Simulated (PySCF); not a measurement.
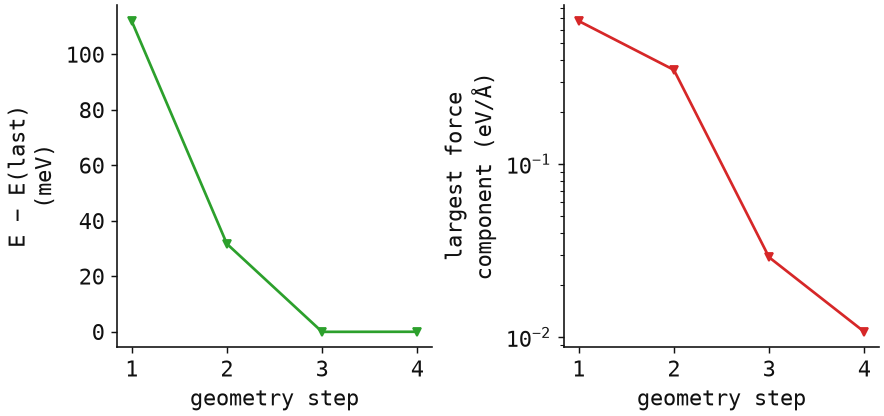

History of a geometry optimisation. The start has point group C2v, which is kept. A held symmetry can leave a saddle point.

System: SbCl2 molecule, multiplicity 2.
Method: PySCF, UKS-based PBE0, Sb def2-TZVP with ECP28, Cl def2-TZVP; non-relativistic Hamiltonian with scalar-relativistic core potentials; density fitting.

How did the optimisation end?

The optimisation met its thresholds at geometry 4, counting the start as the first. The energy fell by about 110 meV from the first step to the last. The largest force component goes from about 0.67 eV/Å at the start to 0.011 eV/Å at the end.

Time and hardware: the PySCF run behind this (3 atoms in its input) took 11 s of wall time on 4 threads (processor not recorded).
